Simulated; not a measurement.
**RbCu3: which structure is lowest**

Aim: relax 2 candidate structures of RbCu3 by the same steps and rank them by energy.

Method: DFT PBE, scalar-relativistic, plane waves, PAW.

## (1) The system as given

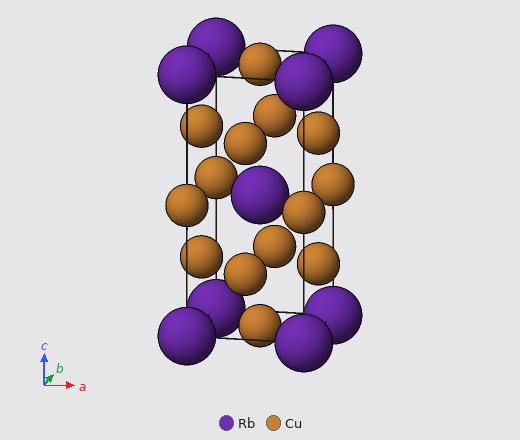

Start, viewed slightly off an axis; rubidium purple, copper orange. Atoms on the faces are drawn again on the opposite ones. The cell drawn here is the conventional one.

As a file:

```
Rb Cu
1.0
    -2.07402    2.07402    4.63288
     2.07402   -2.07402    4.63288
     2.07402    2.07402   -4.63288
Rb Cu
1 3
Direct
  0.00000 0.00000 0.00000
  0.50000 0.50000 0.00000
  0.25000 0.75000 0.50000
  0.75000 0.25000 0.50000
```

This is candidate A: TiAl3 (D0_22) type (I4/mmm, No. 139).

## (2) Quick check of gap, pressure and forces (candidate A)

input.yaml reads:

```yaml
crystal:
  lattice:
    - [-2.0740199237, 2.0740199237, 4.6328756737]
    - [2.0740199237, -2.0740199237, 4.6328756737]
    - [2.0740199237, 2.0740199237, -4.6328756737]
  atoms:
    - { symbol: Rb, position: [0.0, 0.0, 0.0] }
    - { symbol: Cu, position: [0.5, 0.5, 0.0] }
    - { symbol: Cu, position: [0.25, 0.75, 0.5] }
    - { symbol: Cu, position: [0.75, 0.25, 0.5] }
basis:
  ecutwfc: 420
kpoints:
  mp_grid: { grid: [6, 6, 6] }
hamiltonian:
  xc: pbe
scf:
  occupations: { method: gaussian, width: 0.1 }
  lower_state_search: "off"
output:
  forces: true
  stress: true
  eigenvalues: true
```

Started as:

```sh
> dft run input.yaml --threads 1 --pin off --max-ram 2560MiB --backend cpu --events-out ev --progress --plain --runs-dir out
```

Output, cut to the lines that bear on the results:

```text
Warning: RAYON_NUM_THREADS=1 ignored (pool sized by the plan → 1); use --threads N
[...]
Pseudopotentials: kind: paw
Pseudopotential: Rb, paw, valence charge 9, recommended cutoff 420 eV (normal), Rb.paw
Pseudopotential: Cu, paw, valence charge 19, recommended cutoff 420 eV (normal), Cu.paw
Functional definition: PBE
[...]
Crystal: 4 atoms, lattice volume = 79.714 Å³
Basis set: ecut = 420 eV, 1555 PW (Γ), exchange–correlation on 80×80×80 points (8 copies of the dense FFT grid, shifted against one another)
Bands: 40, of which v1, the nominal top of the filled ones, is band 33 counted from 1 (32 counted from 0)
Symmetry: 16 space group operations
Space group: I4/mmm (ITA 139), of the structure as read, at distance tolerance 4.3e-5 Å
[...]
SCF converged after 8 iterations
Free energy (F): -23139.295310 eV
[...]
E sigma→0 (E₀):  -23139.293113 eV
Entropy (-TS):   -0.004394 eV (-1.098 meV/atom)
Fermi energy:    9.839197 eV
[...]
--- Forces (eV/Å), atoms counted from 1 ---
  atom   1  Rb     0.00000000     0.00000000    -0.00000000
  atom   2  Cu     0.00000000     0.00000000     0.00000000
  atom   3  Cu     0.00000000    -0.00000000    -0.00000000
  atom   4  Cu    -0.00000000    -0.00000000     0.00000000
[...]
--- Stress (GPa, compression-positive) ---
        0.110361       0.000000      -0.000000
        0.000000       0.110361       0.000000
       -0.000000       0.000000      -1.174771
  P = ⅓ Tr σ = -0.3180 GPa (-3.180 kbar)
--- Band table (eV; the first three rows and the last of 30) ---
[...]
```

Wall time 6 s (1 thread of Arm Neoverse V1, shared host); peak memory 0.39 GiB.

From the probe: pressure -0.3 GPa, largest force 0.00 eV/Å, gap on this mesh none (metal). By this gap the next run takes a mesh of 16×16×16.

## (3) Full relaxation (candidate A)

Edit input.yaml of step 2 so:

```diff
@@ -13,3 +13,3 @@
 kpoints:
-  mp_grid: { grid: [6, 6, 6] }
+  mp_grid: { grid: [16, 16, 16] }
 hamiltonian:
@@ -18,3 +18,2 @@
   occupations: { method: gaussian, width: 0.1 }
-  lower_state_search: "off"
 output:
@@ -23 +22,6 @@
   eigenvalues: true
+relax:
+  adjacent_minimum: "off"
+  f_tol: 0.01
+  max_steps: 80
+  cell: { stress_tol: 0.05 }
```

Started as:

```sh
> dft run input.yaml --threads 1 --pin off --max-ram 2560MiB --backend cpu --events-out ev --progress --plain --runs-dir out
```

Output:

```text
Warning: RAYON_NUM_THREADS=1 ignored (pool sized by the plan → 1); use --threads N
Engine: dft, aarch64-unknown-linux-gnu
[... 4 set-up lines as earlier in the session ...]
  parameter kappa = 0.804
  parameter beta = 0.06672455060314922
  exchange = pbe_x(kappa = kappa, mu = beta*pi^2/3)
  correlation = pbe_c(beta = beta)
Crystal: 4 atoms, lattice volume = 79.714 Å³
Basis set: ecut = 420 eV, 1555 PW (Γ), exchange–correlation on 80×80×80 points (8 copies of the dense FFT grid, shifted against one another)
Bands: 40, of which v1, the nominal top of the filled ones, is band 33 counted from 1 (32 counted from 0)
[... 2 set-up lines as earlier in the session ...]
k-points: 349 of 4096
Non-local potential: Rb, projectors of the file, l = 0: 3, l = 1: 2, l = 2: 2
Non-local potential: Cu, projectors of the file, l = 0: 3, l = 1: 2, l = 2: 3, l = 3: 1
PAW form: soft (Blöchl's): semilocal exchange-correlation on the pseudo side does not see the compensation charge
PAW one-centre angular grid: Rb, 110 points (default); XC on 64 Gauss nodes
PAW one-centre angular grid: Cu, 590 points (default); XC on 64 Gauss nodes
Initial density: superposition of atomic densities (neutral atoms: chi_scale 0, normalization atom), corrected by the library's trained network
Initial wavefunctions: pseudopotential atomic-orbital guess
Functional: x = pbe(κ = 0.804, μ = 0.2195149727645171), c = pbe(β = 0.06672455060314922)
SCF iter   1: F=—  HF=-23139.291850 eV  |F-HF|=—  |Δ(HF+E_count)|=         —  Δρ=4.00e-3  dr2=1.50e-2  ethr=1.77e-3  ⟨swp⟩=6.5  Hψ=57791  notcnv=0  defer=67
preconditioner: auto → Kerker (q_TF=auto, 2.644 Å⁻¹)  [metal: Δε(μ)=0.013 eV  Ē_g=8.803 eV  σ=0.100 eV  W_gap=0.07  n_scr=30 (ndim 8)  ℏωp=27.0 eV  f_vac=0.000  D(μ)=0.88/eV (n_scr^D=2)]
SCF iter   2: F=—  HF=-23139.290102 eV  |F-HF|=—  |Δ(HF+E_count)|=   1.75e-3  Δρ=1.75e-3  dr2=4.48e-3  ethr=2.27e-5  ⟨swp⟩=2.5  Hψ=23548  notcnv=0  defer=68
SCF iter   3: F=—  HF=-23139.289249 eV  |F-HF|=—  |Δ(HF+E_count)|=   8.53e-4  Δρ=1.38e-3  dr2=2.32e-3  ethr=6.78e-6  ⟨swp⟩=2.0  Hψ=17835  notcnv=0  defer=68
SCF iter   4: F=—  HF=-23139.288717 eV  |F-HF|=—  |Δ(HF+E_count)|=   5.32e-4  Δρ=4.84e-4  dr2=4.25e-4  ethr=3.52e-6  ⟨swp⟩=2.0  Hψ=18151  notcnv=0  defer=68
SCF iter   5: F=—  HF=-23139.288634 eV  |F-HF|=—  |Δ(HF+E_count)|=   8.27e-5  Δρ=4.64e-4  dr2=1.99e-4  ethr=6.43e-7  ⟨swp⟩=2.0  Hψ=19141  notcnv=0  defer=68
SCF iter   6: F=—  HF=-23139.288598 eV  |F-HF|=—  |Δ(HF+E_count)|=   3.60e-5  Δρ=2.44e-4  dr2=2.26e-5  ethr=3.02e-7  ⟨swp⟩=2.0  Hψ=19147  notcnv=0  defer=68
SCF iter   7: F=—  HF=-23139.288591 eV  |F-HF|=—  |Δ(HF+E_count)|=   6.83e-6  Δρ=3.75e-5  dr2=2.80e-6  ethr=3.43e-8  ⟨swp⟩=2.0  Hψ=19029  notcnv=0  defer=68
SCF iter   8: F=—  HF=-23139.288591 eV  |F-HF|=—  |Δ(HF+E_count)|=   4.63e-7  Δρ=1.35e-5  dr2=2.68e-7  ethr=4.24e-9  ⟨swp⟩=2.0  Hψ=19477  notcnv=0  defer=68
SCF iter   9: F=-23139.288590 eV  HF=-23139.288591 eV  |F-HF|=2.51e-8  |Δ(HF+E_count)|=   7.92e-8  Δρ=4.72e-6  dr2=3.45e-8  ethr=1.52e-10  ⟨swp⟩=9.1  Hψ=59399  notcnv=0
SCF 1 converged in 9 iterations: F = -23139.288590 eV  dr2 = 3.45e-8
relax step   1: F+E_penalty+E_count = -23139.28859048 eV  Δ(F+E_penalty+E_count) = +0.000e0 eV  max|allowed force component| = 2.082e-17 eV/Å  Δτ_max = 0.0000 Å  P = -0.318 GPa  Ω = 79.714 Å³  (9 SCF iters, dr2 threshold 1.00e-7 eV, accepted)
Crystal: 4 atoms, lattice volume = 79.032 Å³
Basis set: ecut = 420 eV, 1547 PW (Γ), exchange–correlation on 80×80×80 points (8 copies of the dense FFT grid, shifted against one another)
Initial density: handed on by an earlier stage of this run
Initial wavefunctions: those handed on with the density
iter 1 solved again at ethr=5.36e-6 eV; its pass at ethr=3.10e-3 eV (dr2=3.54e-3 eV) is discarded
SCF iter   1: F=—  HF=-23139.293391 eV  |F-HF|=—  |Δ(HF+E_count)|=         —  Δρ=2.39e-3  dr2=3.53e-3  ethr=5.36e-6  ⟨swp⟩=2.0  Hψ=64485  notcnv=0
preconditioner: auto → Kerker (q_TF=auto, 2.648 Å⁻¹)  [metal: Δε(μ)=0.014 eV  Ē_g=8.831 eV  σ=0.100 eV  W_gap=0.08  n_scr=30 (ndim 8)  ℏωp=27.1 eV  f_vac=0.000  D(μ)=0.89/eV (n_scr^D=2)]
SCF iter   2: F=—  HF=-23139.292894 eV  |F-HF|=—  |Δ(HF+E_count)|=   4.97e-4  Δρ=4.68e-4  dr2=2.58e-4  ethr=5.34e-6  ⟨swp⟩=2.0  Hψ=18196  notcnv=0
SCF iter   3: F=—  HF=-23139.292802 eV  |F-HF|=—  |Δ(HF+E_count)|=   9.19e-5  Δρ=4.03e-4  dr2=1.79e-4  ethr=3.90e-7  ⟨swp⟩=2.0  Hψ=20345  notcnv=0
SCF iter   4: F=—  HF=-23139.292771 eV  |F-HF|=—  |Δ(HF+E_count)|=   3.14e-5  Δρ=1.01e-4  dr2=9.52e-6  ethr=2.71e-7  ⟨swp⟩=2.0  Hψ=17871  notcnv=0
SCF iter   5: F=—  HF=-23139.292774 eV  |F-HF|=—  |Δ(HF+E_count)|=   3.05e-6  Δρ=2.79e-5  dr2=8.64e-7  ethr=1.44e-8  ⟨swp⟩=2.0  Hψ=25356  notcnv=0
SCF iter   6: F=-23139.292774 eV  HF=-23139.292774 eV  |F-HF|=4.27e-7  |Δ(HF+E_count)|=   4.93e-8  Δρ=2.73e-5  dr2=3.72e-7  ethr=6.06e-10  ⟨swp⟩=6.9  Hψ=59178  notcnv=0
SCF 2 converged in 6 iterations: F = -23139.292774 eV  dr2 = 3.72e-7
relax step   2: F+E_penalty+E_count = -23139.29277368 eV  Δ(F+E_penalty+E_count) = -4.183e-3 eV  max|allowed force component| = 1.561e-17 eV/Å  Δτ_max = 0.0000 Å  P = -0.037 GPa  Ω = 79.032 Å³  energy of the carried Pulay correction = +1.978e-4 eV  (6 SCF iters, dr2 threshold 4.00e-7 eV, accepted)
Crystal: 4 atoms, lattice volume = 78.892 Å³
Basis set: ecut = 420 eV, 1515 PW (Γ), exchange–correlation on 80×80×80 points (8 copies of the dense FFT grid, shifted against one another)
iter 1 solved again at ethr=3.49e-6 eV; its pass at ethr=3.10e-3 eV (dr2=2.31e-3 eV) is discarded
SCF iter   1: F=—  HF=-23139.295209 eV  |F-HF|=—  |Δ(HF+E_count)|=         —  Δρ=1.76e-3  dr2=2.29e-3  ethr=3.49e-6  ⟨swp⟩=2.0  Hψ=74567  notcnv=0
preconditioner: auto → Kerker (q_TF=auto, 2.648 Å⁻¹)  [metal: Δε(μ)=0.012 eV  Ē_g=8.853 eV  σ=0.100 eV  W_gap=0.07  n_scr=30 (ndim 8)  ℏωp=27.1 eV  f_vac=0.000  D(μ)=0.96/eV (n_scr^D=2)]
SCF iter   2: F=—  HF=-23139.294980 eV  |F-HF|=—  |Δ(HF+E_count)|=   2.29e-4  Δρ=4.88e-4  dr2=3.38e-4  ethr=3.47e-6  ⟨swp⟩=2.0  Hψ=17407  notcnv=0
SCF iter   3: F=—  HF=-23139.294906 eV  |F-HF|=—  |Δ(HF+E_count)|=   7.40e-5  Δρ=4.09e-4  dr2=2.08e-4  ethr=5.12e-7  ⟨swp⟩=2.0  Hψ=18738  notcnv=0
SCF iter   4: F=—  HF=-23139.294874 eV  |F-HF|=—  |Δ(HF+E_count)|=   3.19e-5  Δρ=8.81e-5  dr2=9.39e-6  ethr=3.15e-7  ⟨swp⟩=1.9  Hψ=15494  notcnv=0
SCF iter   5: F=—  HF=-23139.294875 eV  |F-HF|=—  |Δ(HF+E_count)|=   1.09e-6  Δρ=3.70e-5  dr2=9.01e-7  ethr=1.42e-8  ⟨swp⟩=2.0  Hψ=20407  notcnv=0
SCF iter   6: F=—  HF=-23139.294876 eV  |F-HF|=—  |Δ(HF+E_count)|=   3.29e-7  Δρ=2.56e-5  dr2=4.04e-7  ethr=6.06e-10  ⟨swp⟩=7.0  Hψ=67751  notcnv=0
SCF iter   7: F=-23139.294876 eV  HF=-23139.294876 eV  |F-HF|=1.99e-8  |Δ(HF+E_count)|=   8.84e-8  Δρ=6.79e-6  dr2=4.84e-8  ethr=6.06e-10  ⟨swp⟩=5.4  Hψ=50271  notcnv=0
SCF 3 converged in 7 iterations: F = -23139.294876 eV  dr2 = 4.84e-8
relax step   3: F+E_penalty+E_count = -23139.29487572 eV  Δ(F+E_penalty+E_count) = -2.102e-3 eV  max|allowed force component| = 3.123e-17 eV/Å  Δτ_max = 0.0000 Å  P = +0.051 GPa  Ω = 78.892 Å³  energy of the carried Pulay correction = +2.393e-4 eV  (7 SCF iters, dr2 threshold 4.00e-7 eV, accepted)
Crystal: 4 atoms, lattice volume = 79.052 Å³
iter 1 solved again at ethr=2.36e-7 eV; its pass at ethr=3.10e-3 eV (dr2=1.56e-4 eV) is discarded
SCF iter   1: F=—  HF=-23139.294886 eV  |F-HF|=—  |Δ(HF+E_count)|=         —  Δρ=5.35e-4  dr2=1.72e-4  ethr=2.36e-7  ⟨swp⟩=2.0  Hψ=59805  notcnv=0
preconditioner: auto → Kerker (q_TF=auto, 2.647 Å⁻¹)  [metal: Δε(μ)=0.004 eV  Ē_g=8.854 eV  σ=0.100 eV  W_gap=0.02  n_scr=30 (ndim 8)  ℏωp=27.1 eV  f_vac=0.000  D(μ)=0.97/eV (n_scr^D=2)]
SCF iter   2: F=—  HF=-23139.294871 eV  |F-HF|=—  |Δ(HF+E_count)|=   1.51e-5  Δρ=9.83e-5  dr2=1.13e-5  ethr=2.36e-7  ⟨swp⟩=2.0  Hψ=18987  notcnv=0
SCF iter   3: F=—  HF=-23139.294859 eV  |F-HF|=—  |Δ(HF+E_count)|=   1.25e-5  Δρ=8.59e-5  dr2=7.95e-6  ethr=1.72e-8  ⟨swp⟩=2.0  Hψ=19166  notcnv=0
SCF iter   4: F=—  HF=-23139.294857 eV  |F-HF|=—  |Δ(HF+E_count)|=   2.23e-6  Δρ=2.25e-5  dr2=4.68e-7  ethr=1.20e-8  ⟨swp⟩=2.0  Hψ=17904  notcnv=0
SCF iter   5: F=—  HF=-23139.294857 eV  |F-HF|=—  |Δ(HF+E_count)|=   1.76e-7  Δρ=1.66e-5  dr2=1.38e-7  ethr=7.09e-10  ⟨swp⟩=2.0  Hψ=19821  notcnv=0
SCF iter   6: F=—  HF=-23139.294857 eV  |F-HF|=—  |Δ(HF+E_count)|=   3.15e-8  Δρ=3.70e-6  dr2=1.84e-8  ethr=2.09e-10  ⟨swp⟩=2.0  Hψ=20808  notcnv=0
SCF iter   7: F=-23139.294857 eV  HF=-23139.294857 eV  |F-HF|=8.19e-10  |Δ(HF+E_count)|=   1.74e-9  Δρ=1.11e-6  dr2=1.72e-9  ethr=1.43e-11  ⟨swp⟩=4.9  Hψ=49673  notcnv=0
SCF 4 converged in 7 iterations: F = -23139.294857 eV  dr2 = 1.72e-9
relax step   4: F+E_penalty+E_count = -23139.29485672 eV  Δ(F+E_penalty+E_count) = +1.900e-5 eV  max|allowed force component| = 2.429e-17 eV/Å  Δτ_max = 0.0000 Å  P = -0.013 GPa  Ω = 79.052 Å³  energy of the carried Pulay correction = +1.927e-4 eV  (7 SCF iters, dr2 threshold 9.47e-9 eV, accepted)
Initial wavefunctions: pseudopotential atomic-orbital guess (no wavefunctions were taken with the density)
iter 1 solved again at ethr=4.51e-7 eV; its pass at ethr=3.10e-3 eV (dr2=2.98e-4 eV) is discarded
SCF iter   1: F=—  HF=-23139.293874 eV  |F-HF|=—  |Δ(HF+E_count)|=         —  Δρ=3.51e-4  dr2=2.17e-6  ethr=4.51e-7  ⟨swp⟩=3.0  Hψ=91761  notcnv=0
preconditioner: auto → Kerker (q_TF=auto, 2.647 Å⁻¹)  [metal: Δε(μ)=0.004 eV  Ē_g=8.850 eV  σ=0.100 eV  W_gap=0.02  n_scr=30 (ndim 8)  ℏωp=27.1 eV  f_vac=0.000  D(μ)=0.97/eV (n_scr^D=2)]
SCF iter   2: F=—  HF=-23139.294412 eV  |F-HF|=—  |Δ(HF+E_count)|=   5.38e-4  Δρ=1.80e-4  dr2=7.90e-7  ethr=3.28e-9  ⟨swp⟩=2.0  Hψ=22447  notcnv=0
SCF iter   3: F=—  HF=-23139.294595 eV  |F-HF|=—  |Δ(HF+E_count)|=   1.83e-4  Δρ=2.75e-5  dr2=8.01e-8  ethr=1.20e-9  ⟨swp⟩=2.0  Hψ=19828  notcnv=0
SCF iter   4: F=—  HF=-23139.294598 eV  |F-HF|=—  |Δ(HF+E_count)|=   3.11e-6  Δρ=2.26e-6  dr2=1.35e-9  ethr=1.21e-10  ⟨swp⟩=2.1  Hψ=25067  notcnv=0
SCF iter   5: F=—  HF=-23139.294598 eV  |F-HF|=—  |Δ(HF+E_count)|=   1.76e-8  Δρ=1.01e-6  dr2=1.76e-10  ethr=2.05e-12  ⟨swp⟩=2.0  Hψ=19925  notcnv=0
SCF iter   6: F=—  HF=-23139.294598 eV  |F-HF|=—  |Δ(HF+E_count)|=   3.40e-9  Δρ=8.25e-7  dr2=3.02e-10  ethr=1.00e-12  ⟨swp⟩=5.2  Hψ=55884  notcnv=0
SCF iter   7: F=-23139.294598 eV  HF=-23139.294598 eV  |F-HF|=1.46e-11  |Δ(HF+E_count)|=  1.13e-10  Δρ=1.81e-7  dr2=1.82e-11  ethr=1.00e-12  ⟨swp⟩=3.3  Hψ=54601  notcnv=0
SCF 5 converged in 7 iterations: F = -23139.294598 eV  dr2 = 1.82e-11
relax step   5: F+E_penalty+E_count = -23139.29459785 eV  Δ(F+E_penalty+E_count) = +2.589e-4 eV  max|allowed force component| = 5.204e-18 eV/Å  Δτ_max = 0.0000 Å  P = -0.010 GPa  Ω = 79.052 Å³  stress off target by 1.18e-2 GPa  SCF on the basis re-selected at this cell (its energy is not comparable with the rows above)  (7 SCF iters)
basis re-selected at this cell: Δ(F+E_penalty+E_count) = +2.589e-4 eV, ΔP = +0.003 GPa vs the last step (what re-selecting the basis moved, of the pressure what is left beyond the Pulay correction that the steps carried, after the strain that the cell walked since its last selection, with what the two solves' SCF thresholds leave and, on support functions, any second-order correction that the steps lacked; it is no measure of the basis error at this ecutwfc). This SCF's stress stands 1.18e-2 GPa from its target on what of the cell is left free (relax.cell.stress_tol is 5.00e-2 GPa) and its largest allowed force component is 5.20e-18 eV/Å (relax.f_tol is 1.00e-2 eV/Å): within both
SCF converged after 7 iterations
Free energy (F): -23139.294598 eV
Harris-Foulkes:  -23139.294598 eV  (|F-HF|=1.46e-11)
Internal energy: -23139.289743 eV  (E = F + TS)
E sigma→0 (E₀):  -23139.292171 eV
Entropy (-TS):   -0.004854 eV (-1.214 meV/atom)
Fermi energy:    10.024793 eV
--- Per-component energies (eV) ---
  E_band       = -1462.530831
  E_kinetic    = 1093.976401
  E_local      = -15820.712701  (includes V_loc(G=0)·N_el)
  E_nonlocal   = 1367.608946
  E_hartree    = 6903.684247
  E_xc         = -393.199042
  E_vxc        = -475.348330  (∫ρ·V_xc dr)
  E_paw        = -7629.735748  (= ΣΔE_a)
  E_vpaw       = -1435.423883  (= ΣTr[D̂ρ^β])
  E_aug_tail   = 0.000804  (compensation charges beyond the density's cutoff)
  E_ewald      = -8660.912650
  E_smearing   = -0.004854  (= −TS)
  E_closure    = -0.000000  (closes the sum)
  Σ components = -23139.294598   (vs F -23139.294598, Δ=0.00e0)
--- Forces (eV/Å), atoms counted from 1 ---
  atom   1  Rb    -0.00000000     0.00000000    -0.00000000
  atom   2  Cu     0.00000000     0.00000000     0.00000000
  atom   3  Cu     0.00000000     0.00000000     0.00000000
  atom   4  Cu     0.00000000     0.00000000     0.00000000
  max |Σ_I F_I| component: 6.94e-18 eV/Å
--- Stress (GPa, compression-positive) ---
       -0.011780       0.000000       0.000000
        0.000000      -0.011780      -0.000000
       -0.000000      -0.000000      -0.006631
  P = ⅓ Tr σ = -0.0101 GPa (-0.101 kbar)
--- Band table (eV; the first three rows and the last of 349) ---
  k-point 0: bands = ["-102.1292", "-102.0426", "-102.0416", "-59.5594", "-59.5594", "-59.4587", "-59.4553", "-59.4496", "-59.4292", "-59.4292", "-59.4209", "-59.4209", "-16.8158", "-1.1391", "-1.0400", "-1.0400", "4.2721", "6.9388", "7.1135", "7.2406", "7.2635", "7.5291", "7.5291", "7.6378", "7.6378", "7.6386", "7.9086", "7.9339", "8.0470", "8.0470", "8.2171", "8.4337", "11.6096", "12.0699", "12.7959", "12.7959", "13.0129", "14.2079", "16.2461", "16.2461"]
  k-point 1: bands = ["-102.1292", "-102.0426", "-102.0417", "-59.5594", "-59.5594", "-59.4586", "-59.4553", "-59.4496", "-59.4292", "-59.4289", "-59.4213", "-59.4209", "-16.8139", "-1.1375", "-1.0720", "-1.0549", "4.3733", "6.9735", "7.1331", "7.2608", "7.2797", "7.5066", "7.5314", "7.6194", "7.6510", "7.6553", "7.9069", "7.9401", "8.0408", "8.0446", "8.2064", "8.4057", "11.6552", "11.7362", "12.3415", "12.9345", "13.1689", "14.8355", "15.4959", "16.4476"]
  k-point 2: bands = ["-102.1292", "-102.0425", "-102.0417", "-59.5594", "-59.5594", "-59.4584", "-59.4554", "-59.4498", "-59.4292", "-59.4279", "-59.4223", "-59.4209", "-16.8084", "-1.1546", "-1.1328", "-1.0969", "4.6600", "7.0533", "7.2005", "7.3146", "7.3262", "7.4375", "7.5346", "7.5722", "7.6832", "7.7057", "7.9040", "7.9546", "8.0233", "8.0245", "8.1760", "8.3377", "11.2719", "11.6909", "11.7768", "12.7603", "13.7180", "14.3128", "16.0006", "16.9853"]
  k-point 348: bands = ["-102.1292", "-102.0425", "-102.0417", "-59.5594", "-59.5594", "-59.4567", "-59.4553", "-59.4516", "-59.4292", "-59.4292", "-59.4209", "-59.4209", "-16.8105", "-1.3847", "-1.0449", "-1.0449", "6.2709", "6.3938", "6.8381", "7.1192", "7.1192", "7.2182", "7.2640", "7.4920", "7.8393", "7.9784", "7.9784", "8.0833", "8.1308", "8.1308", "8.1500", "8.2169", "8.4336", "12.3455", "13.0537", "13.0537", "15.4477", "17.2208", "17.2208", "17.9252"]
--- Relaxed structure (4 steps of the walk, 4 accepted, 1 SCFs on fresh bases) ---
  F+E_penalty+E_count = -23139.29459785 eV   max|allowed force component| = 5.204e-18 eV/Å   (the final SCF, on the basis selected at the relaxed cell)
  cell:  # Å, volume = 79.0520 Å³
    - [-2.092995909006855, 2.092995909006855, 4.511447848524801]
    - [2.092995909006855, -2.092995909006855, 4.511447848524801]
    - [2.092995909006855, 2.092995909006855, -4.511447848524801]
  atoms:
    - { symbol: Rb, position: [2.610760104962089e-34, 1.3622893970094795e-33, 1.7033508992936152e-33] }
    - { symbol: Cu, position: [0.5, 0.5, -4.309112851069423e-34] }
    - { symbol: Cu, position: [0.25, 0.75, 0.5] }
    - { symbol: Cu, position: [0.75, 0.25, 0.5] }
```

It took 5.8 min on 1 thread of Arm Neoverse V1, shared host; peak memory 0.97 GiB.

Step by step:

```
step  E - E(step 1) (eV/cell)  largest force component (eV/Å)  pressure (GPa)  volume (Å³)
   1                   0.0000                          0.0000           -0.32        79.71
   2                  -0.0042                          0.0000           -0.04        79.03
   3                  -0.0063                          0.0000            0.05        78.89
   4                  -0.0063                          0.0000           -0.01        79.05
   5                  -0.0060                          0.0000           -0.01        79.05
```

Step 1 is the start. Step 5 repeats the geometry before it on a plane-wave basis chosen anew for that cell, so its energy need not be comparable with the rows above.

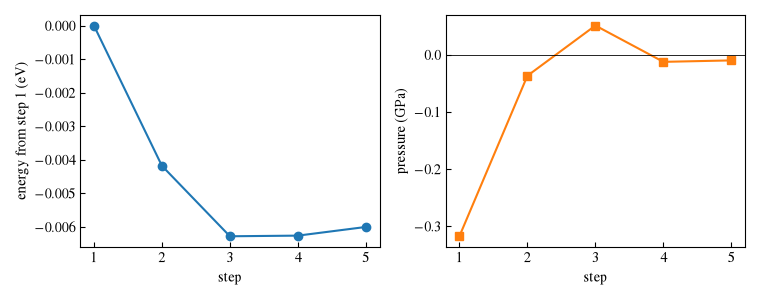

Energy and pressure along the relaxation.

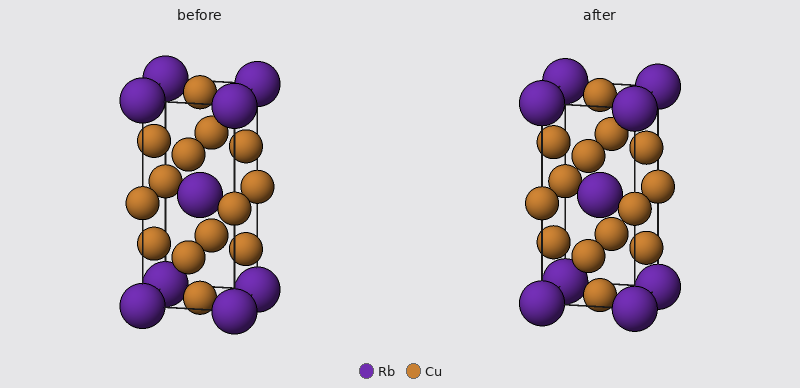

Before and after, at one scale.

Lengths and angles in the start's conventional setting:

|  | before | after | change |
| --- | --- | --- | --- |
| a (Å) | 4.148 | 4.186 | +0.9 % |
| b (Å) | 4.148 | 4.186 | +0.9 % |
| c (Å) | 9.266 | 9.023 | -2.6 % |
| volume (Å³/atom) | 19.93 | 19.76 | -0.8 % |
| shortest distance (Å) | 2.933 | 2.960 | +0.9 % |
| space group (0.01 Å) | I4/mmm | I4/mmm | same |

Forces and stress were held to the start's 16 operations: a distortion of lower symmetry was not tested.

(Part 1 of 3 ends here.)
